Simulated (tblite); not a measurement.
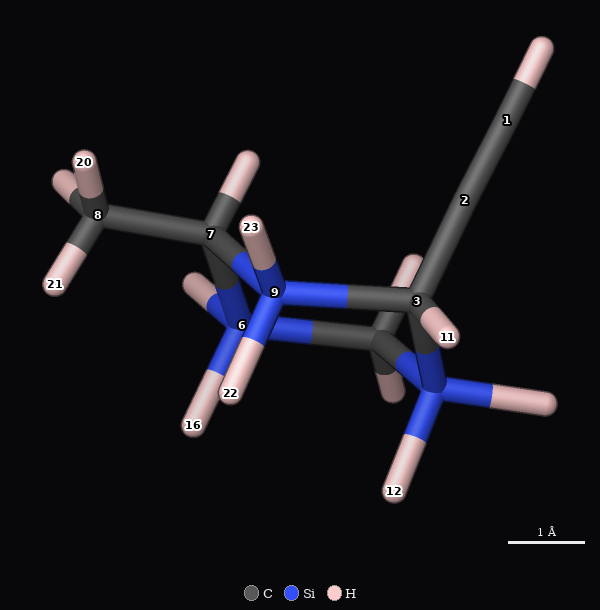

**Figure 1.** The structure as given in the input (stick view, seen at a tilt; atoms are numbered from 1 in the order of the input). Bond lengths as drawn: C–C 1.20 to 1.53 Å, C–H 1.06 to 1.10 Å, C–Si 1.84 to 1.90 Å and H–Si 1.48 to 1.50 Å.

Geometry relaxation of C6H14Si3 (part 1 of 4)

System: C6H14Si3.
Method: GFN2-xTB geometry optimisation, gas phase (tblite 0.8.0).

It belongs to a series of runs on one base structure; here: constitutional isomer.

## The program's output
```
step      E/eV     max force
  0    -682.15235    2.034
  1    -682.28141    2.451
  2    -682.27620    3.858
  3    -682.36503    0.547
  4    -682.38704    0.506
  5    -682.43769    0.806
  6    -682.44762    0.362
  7    -682.45276    0.182
  8    -682.45631    0.221
  9    -682.46069    0.259
 10    -682.46367    0.127
 11    -682.46589    0.103
 12    -682.46792    0.170
 13    -682.47014    0.200
 14    -682.47247    0.129
 15    -682.47495    0.115
 16    -682.47733    0.124
 17    -682.47923    0.155
 18    -682.48055    0.095
 19    -682.48165    0.074
 20    -682.48302    0.116
 21    -682.48488    0.206
 22    -682.48681    0.209
 23    -682.48825    0.117
 24    -682.48925    0.071
 25    -682.49016    0.084
 26    -682.49113    0.113
 27    -682.49187    0.078
 28    -682.49226    0.045
 29    -682.49252    0.045
 30    -682.49286    0.075
 31    -682.49325    0.075
 32    -682.49358    0.040
 33    -682.49378    0.031
 34    -682.49390    0.028
 35    -682.49401    0.031
 36    -682.49412    0.022
 37    -682.49421    0.022
 38    -682.49430    0.023
 39    -682.49439    0.026
 40    -682.49448    0.025
 41    -682.49456    0.018
 42    -682.49460    0.013
 43    -682.49463    0.013
 44    -682.49465    0.011
 45    -682.49468    0.010
 46    -682.49470    0.012
 47    -682.49472    0.015
 48    -682.49475    0.016
 49    -682.49478    0.014
 50    -682.49481    0.014
 51    -682.49484    0.013
 52    -682.49487    0.014
 53    -682.49489    0.015
 54    -682.49492    0.013
 55    -682.49496    0.014
 56    -682.49500    0.014
 57    -682.49504    0.015
 58    -682.49508    0.013
 59    -682.49511    0.015
 60    -682.49515    0.016
 61    -682.49519    0.013
 62    -682.49523    0.015
 63    -682.49527    0.013
 64    -682.49530    0.012
 65    -682.49534    0.013
 66    -682.49538    0.016
 67    -682.49542    0.018
 68    -682.49546    0.016
 69    -682.49550    0.011
 70    -682.49552    0.012
 71    -682.49555    0.014
 72    -682.49559    0.014
 73    -682.49562    0.013
 74    -682.49565    0.010
```

## Trajectory as extended XYZ (Å, eV, eV/Å), 36 of the 75 frames kept, from step=0 to step=74
```
23
Properties=species:S:1:pos:R:3:forces:R:3 step=0 energy=-682.15235
C     3.0290    1.4712   -0.9727    0.0530   0.1320  -0.1650
C     2.4325    0.7987   -0.1806   -0.5880  -0.8450   1.0930
C     1.7427   -0.0435    0.8273    0.4470   0.9030  -0.9740
Si    1.3141   -1.7537    0.1834    1.2580  -1.4420   0.6890
C     0.1656   -1.7296   -1.2577    0.2270   0.1190  -1.1260
Si   -1.4009   -0.9137   -0.6974   -1.6950   0.0570  -0.1660
C    -1.1397    0.8557   -0.0874    0.0530  -0.1180   0.3040
C    -2.4293    1.5924    0.2828   -0.2500  -0.0780   0.0180
Si    0.0797    0.6710    1.3558   -0.4690   1.3450   0.8550
H     3.5384    2.0769   -1.6742   -0.1690  -0.1980   0.2060
H     2.3641   -0.1429    1.7107    0.2130   0.0860   0.0070
H     0.7454   -2.5999    1.2851    0.1160   0.3590  -0.2690
H     2.5642   -2.4425   -0.2072    0.0010   0.0500   0.0080
H     0.6163   -1.1753   -2.1006   -0.2070  -0.2550   0.3390
H    -0.0380   -2.7352   -1.6166    0.0360   0.0490   0.0220
H    -2.0685   -1.7250    0.3633    0.1940   0.1810  -0.2210
H    -2.3318   -0.8575   -1.8403   -0.0660  -0.0410  -0.0260
H    -0.6446    1.4142   -0.8795    0.0410   0.1360  -0.0960
H    -3.0998    1.6678   -0.5847    0.2270  -0.0510   0.1950
H    -2.2197    2.6085    0.6295    0.0430  -0.1730  -0.0470
H    -2.9959    1.0852    1.0792    0.3630   0.0710  -0.2850
H    -0.5323   -0.1291    2.4482    0.1710   0.0350  -0.2290
H     0.3037    2.0333    1.9437    0.0020  -0.3200  -0.1310
23
Properties=species:S:1:pos:R:3:forces:R:3 step=2 energy=-682.27620
C     3.0111    1.4537   -0.9525    1.8490   2.1910  -2.5820
C     2.4336    0.7934   -0.1708   -1.4810  -1.7790   2.1480
C     1.7518   -0.0185    0.8018   -0.4860  -0.3810   0.4430
Si    1.3559   -1.8023    0.2037   -0.2310   0.4120  -0.4020
C     0.1705   -1.7249   -1.2860   -0.3610  -0.0510   1.1330
Si   -1.4573   -0.9130   -0.7051    0.3600  -0.0430  -0.1690
C    -1.1384    0.8523   -0.0770   -0.0500   0.0390  -0.0440
C    -2.4353    1.5903    0.2829    0.3270   0.0590  -0.0640
Si    0.0648    0.7187    1.3853    0.1820  -0.1300  -0.1840
H     3.5331    2.0708   -1.6681   -0.5140  -0.6080   0.6800
H     2.3707   -0.1384    1.7081   -0.0460   0.2190  -0.3560
H     0.7494   -2.5871    1.2766   -0.0370  -0.0060   0.1640
H     2.5690   -2.4432   -0.2079    0.7220  -0.3720  -0.1720
H     0.6111   -1.1818   -2.0932    0.2180   0.2620  -0.4620
H    -0.0369   -2.7347   -1.6173   -0.0050  -0.0620  -0.1440
H    -2.0621   -1.7189    0.3559   -0.0790  -0.0650   0.0740
H    -2.3375   -0.8589   -1.8443   -0.4960   0.0090  -0.4580
H    -0.6439    1.4182   -0.8815   -0.0900  -0.1010   0.1700
H    -3.0920    1.6658   -0.5785   -0.0290  -0.0230  -0.1060
H    -2.2182    2.6018    0.6277    0.0150  -0.0290  -0.0050
H    -2.9830    1.0866    1.0699    0.0220  -0.1520   0.1080
H    -0.5256   -0.1279    2.4398    0.0980   0.0070  -0.0530
H     0.3043    2.0250    1.9405    0.1130   0.6010   0.2820
23
Properties=species:S:1:pos:R:3:forces:R:3 step=4 energy=-682.38704
C     3.0182    1.4634   -0.9640   -0.2840  -0.2730   0.3180
C     2.4291    0.7866   -0.1618    0.0680   0.0640  -0.0650
C     1.7404   -0.0267    0.8110   -0.2100  -0.1070   0.0660
Si    1.3545   -1.7974    0.1963    0.1500  -0.0180  -0.1200
C     0.1650   -1.7243   -1.2678   -0.0340   0.0340   0.0880
Si   -1.4537   -0.9136   -0.7096   -0.0810   0.0310  -0.1550
C    -1.1389    0.8523   -0.0774    0.0160  -0.0560   0.0030
C    -2.4298    1.5908    0.2818    0.0500  -0.0270  -0.0110
Si    0.0677    0.7195    1.3834    0.0310   0.1300   0.0030
H     3.5270    2.0635   -1.6603   -0.0430  -0.0570   0.0460
H     2.3703   -0.1337    1.7013    0.0140   0.1220  -0.1190
H     0.7492   -2.5862    1.2794    0.0310   0.0590   0.0510
H     2.5842   -2.4508   -0.2113    0.3750  -0.1760  -0.0750
H     0.6135   -1.1787   -2.0989   -0.0630  -0.0420   0.0850
H    -0.0368   -2.7349   -1.6198    0.0090   0.0880  -0.0160
H    -2.0636   -1.7199    0.3569   -0.0430  -0.0080  -0.0060
H    -2.3486   -0.8589   -1.8542   -0.3050  -0.0050  -0.2500
H    -0.6457    1.4163   -0.8781   -0.0240  -0.0330   0.0670
H    -3.0918    1.6651   -0.5803    0.0400  -0.0260  -0.0260
H    -2.2176    2.6013    0.6276    0.0380   0.0040   0.0030
H    -2.9812    1.0836    1.0712    0.0980  -0.0730   0.0000
H    -0.5229   -0.1276    2.4382    0.0930   0.0220  -0.0520
H     0.3068    2.0374    1.9464    0.0750   0.3470   0.1650
23
Properties=species:S:1:pos:R:3:forces:R:3 step=6 energy=-682.44762
C     3.0004    1.4511   -0.9502   -0.2020  -0.1990   0.2250
C     2.4216    0.7740   -0.1443   -0.1020   0.0600  -0.1680
C     1.7148   -0.0350    0.8159    0.1100  -0.0420  -0.0200
Si    1.3845   -1.8143    0.1858    0.0680  -0.0310  -0.0420
C     0.1581   -1.7193   -1.2529    0.0610  -0.0230  -0.1820
Si   -1.4805   -0.9113   -0.7324    0.0180   0.0000  -0.0840
C    -1.1374    0.8456   -0.0736    0.0160  -0.0350  -0.0470
C    -2.4223    1.5881    0.2800   -0.0560  -0.0190   0.0290
Si    0.0676    0.7524    1.3938    0.0330   0.0280  -0.0220
H     3.5128    2.0460   -1.6430    0.0370   0.0240  -0.0350
H     2.3732   -0.1159    1.6830   -0.0410  -0.0230   0.1390
H     0.7547   -2.5743    1.2832    0.1280   0.0260  -0.0330
H     2.6364   -2.4750   -0.2219   -0.0280   0.0470   0.0350
H     0.6077   -1.1814   -2.0935   -0.0890  -0.0060   0.1700
H    -0.0358   -2.7265   -1.6238   -0.0320   0.0670   0.0560
H    -2.0670   -1.7187    0.3533   -0.0700   0.0340  -0.1000
H    -2.3910   -0.8599   -1.8887   -0.0440  -0.0050   0.0450
H    -0.6487    1.4130   -0.8698    0.0670   0.0040  -0.0520
H    -3.0846    1.6611   -0.5821    0.0220  -0.0170  -0.0110
H    -2.2125    2.5983    0.6271    0.0340   0.0130   0.0060
H    -2.9651    1.0739    1.0692    0.0100  -0.0420   0.0310
H    -0.5084   -0.1243    2.4285    0.0420   0.0610   0.0370
H     0.3166    2.0794    1.9665    0.0170   0.0790   0.0250
23
Properties=species:S:1:pos:R:3:forces:R:3 step=8 energy=-682.45631
C     2.9921    1.4453   -0.9442    0.0820   0.1240  -0.1630
C     2.4101    0.7699   -0.1445   -0.1660  -0.0920   0.0340
C     1.7145   -0.0399    0.8175    0.0030  -0.0380   0.0610
Si    1.3930   -1.8183    0.1807   -0.0240   0.0130  -0.0160
C     0.1587   -1.7196   -1.2552   -0.0220  -0.0090   0.0990
Si   -1.4838   -0.9112   -0.7415    0.0370  -0.0050  -0.0110
C    -1.1364    0.8431   -0.0756    0.0190   0.0270  -0.0270
C    -2.4226    1.5866    0.2809    0.0330  -0.0160  -0.0010
Si    0.0700    0.7602    1.3944    0.0310   0.0090  -0.0130
H     3.5099    2.0414   -1.6387   -0.0570  -0.0670   0.0690
H     2.3712   -0.1136    1.6871   -0.0350  -0.0370   0.1070
H     0.7634   -2.5706    1.2821    0.1190  -0.0040  -0.0270
H     2.6462   -2.4775   -0.2223   -0.0250   0.0460   0.0190
H     0.6032   -1.1804   -2.0859    0.0310   0.1030  -0.0580
H    -0.0377   -2.7227   -1.6223   -0.0400  -0.0640  -0.0130
H    -2.0719   -1.7165    0.3464   -0.0640   0.0360  -0.1130
H    -2.4024   -0.8603   -1.8934   -0.0080  -0.0010   0.0570
H    -0.6457    1.4123   -0.8708    0.0380  -0.0060  -0.0360
H    -3.0821    1.6593   -0.5831    0.0010  -0.0130   0.0090
H    -2.2096    2.5979    0.6272    0.0110  -0.0340  -0.0010
H    -2.9615    1.0694    1.0707    0.0000  -0.0210   0.0180
H    -0.5030   -0.1198    2.4287    0.0350   0.0770   0.0390
H     0.3196    2.0921    1.9718    0.0010  -0.0280  -0.0350
23
Properties=species:S:1:pos:R:3:forces:R:3 step=11 energy=-682.46589
C     2.9817    1.4408   -0.9422   -0.0450  -0.0310   0.0130
C     2.3867    0.7636   -0.1514    0.0780  -0.0070   0.0530
C     1.7152   -0.0480    0.8264   -0.0760   0.0450   0.0280
Si    1.3974   -1.8184    0.1752   -0.0180   0.0280   0.0380
C     0.1589   -1.7212   -1.2538   -0.0130   0.0180  -0.0170
Si   -1.4811   -0.9094   -0.7498   -0.0140   0.0490   0.0430
C    -1.1314    0.8434   -0.0811    0.0400   0.0150   0.0160
C    -2.4196    1.5822    0.2817    0.0470  -0.0160  -0.0220
Si    0.0753    0.7661    1.3920   -0.0370  -0.0110   0.0080
H     3.5037    2.0337   -1.6322   -0.0330  -0.0020  -0.0210
H     2.3642   -0.1172    1.7051   -0.0140  -0.0050  -0.0470
H     0.7879   -2.5702    1.2791    0.0370  -0.0790   0.0540
H     2.6506   -2.4723   -0.2203    0.0390   0.0210  -0.0330
H     0.6005   -1.1690   -2.0813    0.0140  -0.0080  -0.0280
H    -0.0442   -2.7245   -1.6214    0.0150   0.0070  -0.0290
H    -2.0869   -1.7102    0.3250   -0.0700  -0.0130  -0.0250
H    -2.4125   -0.8606   -1.8889    0.0050   0.0140  -0.0040
H    -0.6376    1.4112   -0.8772   -0.0110   0.0030  -0.0010
H    -3.0797    1.6556   -0.5822   -0.0030  -0.0150   0.0280
H    -2.2055    2.5934    0.6277   -0.0040  -0.0320   0.0080
H    -2.9574    1.0630    1.0736    0.0470   0.0040  -0.0390
H    -0.4936   -0.1041    2.4356    0.0060   0.0600   0.0420
H     0.3227    2.0993    1.9706    0.0090  -0.0440  -0.0650
23
Properties=species:S:1:pos:R:3:forces:R:3 step=13 energy=-682.47014
C     2.9743    1.4376   -0.9422   -0.1130  -0.1150   0.1180
C     2.3820    0.7593   -0.1490    0.1220   0.0620   0.0150
C     1.7092   -0.0477    0.8330    0.0180   0.0090  -0.0530
Si    1.3975   -1.8164    0.1763    0.0120  -0.0340   0.0060
C     0.1577   -1.7203   -1.2536    0.0250   0.0160  -0.0930
Si   -1.4811   -0.9046   -0.7498   -0.0090  -0.0110  -0.0200
C    -1.1255    0.8451   -0.0824   -0.0020  -0.0210  -0.0160
C    -2.4138    1.5788    0.2801   -0.0230   0.0120   0.0030
Si    0.0744    0.7679    1.3917   -0.0360  -0.0120   0.0130
H     3.4972    2.0294   -1.6305   -0.0120   0.0210  -0.0580
H     2.3595   -0.1197    1.7100   -0.0090   0.0080  -0.0390
H     0.8033   -2.5773    1.2822    0.0170  -0.0740   0.0480
H     2.6553   -2.4672   -0.2222   -0.0060   0.0540  -0.0250
H     0.6010   -1.1637   -2.0825   -0.0330  -0.0820   0.0620
H    -0.0461   -2.7254   -1.6238    0.0340   0.0920   0.0000
H    -2.1004   -1.7083    0.3122   -0.0640  -0.0250   0.0250
H    -2.4162   -0.8594   -1.8865    0.0180   0.0320  -0.0160
H    -0.6346    1.4110   -0.8805    0.0100   0.0200  -0.0030
H    -3.0790    1.6524   -0.5792    0.0060  -0.0150  -0.0090
H    -2.2039    2.5882    0.6286    0.0130   0.0290   0.0150
H    -2.9514    1.0602    1.0716    0.0440  -0.0290  -0.0100
H    -0.4888   -0.0910    2.4431   -0.0330   0.0170   0.0690
H     0.3248    2.0980    1.9636    0.0210   0.0450  -0.0330
23
Properties=species:S:1:pos:R:3:forces:R:3 step=15 energy=-682.47495
C     2.9621    1.4315   -0.9409   -0.0010   0.0010  -0.0080
C     2.3823    0.7545   -0.1394    0.0280   0.0350   0.0290
C     1.7016   -0.0479    0.8382    0.0720  -0.0730  -0.0510
Si    1.3984   -1.8170    0.1779   -0.0050  -0.0740  -0.0110
C     0.1568   -1.7178   -1.2553    0.0240   0.0020   0.0240
Si   -1.4827   -0.9003   -0.7515   -0.0080  -0.0870  -0.0430
C    -1.1190    0.8460   -0.0852   -0.0530  -0.0260  -0.0400
C    -2.4074    1.5757    0.2782   -0.0510   0.0320   0.0210
Si    0.0709    0.7704    1.3930    0.0100  -0.0050   0.0150
H     3.4861    2.0233   -1.6301   -0.0300  -0.0060  -0.0270
H     2.3532   -0.1217    1.7121   -0.0040  -0.0030   0.0260
H     0.8235   -2.5912    1.2895    0.0180  -0.0330  -0.0130
H     2.6625   -2.4576   -0.2271   -0.0450   0.0740  -0.0170
H     0.6005   -1.1621   -2.0821   -0.0050  -0.0390   0.0300
H    -0.0459   -2.7209   -1.6278    0.0190   0.0510  -0.0010
H    -2.1215   -1.7075    0.2984   -0.0230  -0.0040   0.0290
H    -2.4205   -0.8551   -1.8863    0.0300   0.0470  -0.0300
H    -0.6304    1.4121   -0.8842    0.0290   0.0170   0.0050
H    -3.0775    1.6474   -0.5766    0.0080   0.0000  -0.0420
H    -2.2011    2.5838    0.6307    0.0160   0.0570   0.0060
H    -2.9404    1.0541    1.0686    0.0120  -0.0530   0.0380
H    -0.4854   -0.0738    2.4572   -0.0630  -0.0110   0.0730
H     0.3294    2.1011    1.9529    0.0220   0.0980  -0.0120
23
Properties=species:S:1:pos:R:3:forces:R:3 step=17 energy=-682.47923
C     2.9510    1.4262   -0.9406    0.0810   0.0850  -0.1010
C     2.3847    0.7524   -0.1286   -0.0530  -0.0240   0.0230
C     1.6987   -0.0528    0.8404    0.0250  -0.0580   0.0330
Si    1.3984   -1.8219    0.1790   -0.0170  -0.0290   0.0100
C     0.1573   -1.7154   -1.2548   -0.0100  -0.0200   0.1010
Si   -1.4847   -0.9018   -0.7553   -0.0230  -0.0450  -0.0010
C    -1.1164    0.8452   -0.0900   -0.0330  -0.0100   0.0090
C    -2.4045    1.5749    0.2776   -0.0130   0.0060   0.0110
Si    0.0684    0.7719    1.3950    0.0380   0.0060   0.0110
H     3.4738    2.0174   -1.6321   -0.0330  -0.0120  -0.0090
H     2.3472   -0.1240    1.7159    0.0050  -0.0300   0.0610
H     0.8433   -2.6068    1.2953    0.0070  -0.0100  -0.0490
H     2.6664   -2.4438   -0.2332   -0.0090   0.0380  -0.0350
H     0.6003   -1.1628   -2.0801    0.0410   0.0390  -0.0170
H    -0.0445   -2.7139   -1.6318   -0.0040  -0.0530  -0.0140
H    -2.1427   -1.7071    0.2877    0.0210   0.0150   0.0110
H    -2.4221   -0.8478   -1.8886    0.0270   0.0420  -0.0590
H    -0.6248    1.4140   -0.8870    0.0080  -0.0170   0.0310
H    -3.0757    1.6429   -0.5767    0.0000   0.0230  -0.0190
H    -2.1976    2.5832    0.6329   -0.0080   0.0110  -0.0150
H    -2.9294    1.0451    1.0683   -0.0120  -0.0170   0.0320
H    -0.4867   -0.0582    2.4752   -0.0460   0.0140   0.0130
H     0.3350    2.1100    1.9416    0.0090   0.0470  -0.0280
```

The GFN2-xTB geometry optimisation behind this (23 atoms in its input) took 0.86 s of wall time on one thread of Arm Neoverse V1, with a peak memory of 0.18 GiB. The host was shared with other jobs, which can slow a run.
